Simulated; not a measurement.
# Band structure of AlN

A single layer of AlN with a hexagonal cell, flat, a = 3.126 Å in the plane. The plot shows bands calculated with the PBE functional (a plane-wave cutoff of 420 eV and 9 × 9 × 1 k-points). Dots are the computed points. Zero is the top of the valence band.

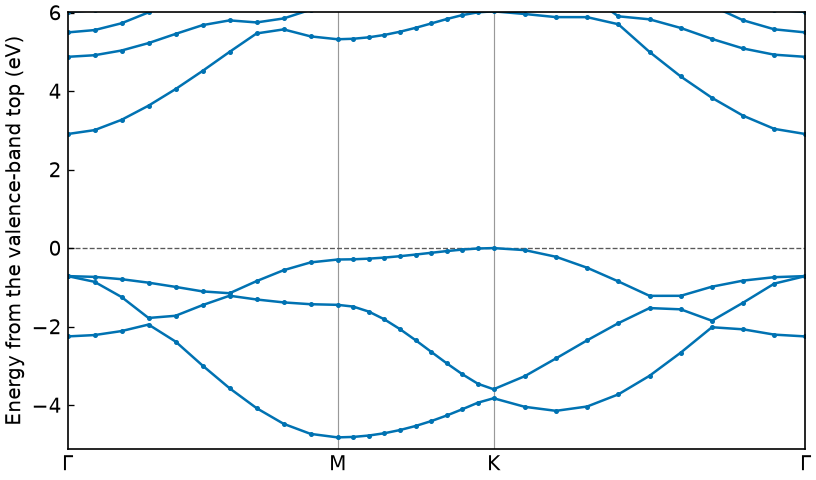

## Questions

1. Where on the path is the highest filled state?
2. Where is the bottom of the conduction band?
3. Is the gap on this path direct, and how large is it?

## Answers

1. At K.
2. At Γ.
3. Indirect, 2.91 eV; the smallest vertical gap is 3.62 eV.

PBE as a rule gives too small a gap, so the measured one is probably larger.

Measured cost: 1.8 s on 4 threads of Arm Neoverse V1, shared host (SCF and bands, PBE, AlN, 2 atoms, k-mesh 9×9×1, cutoff 420 eV).
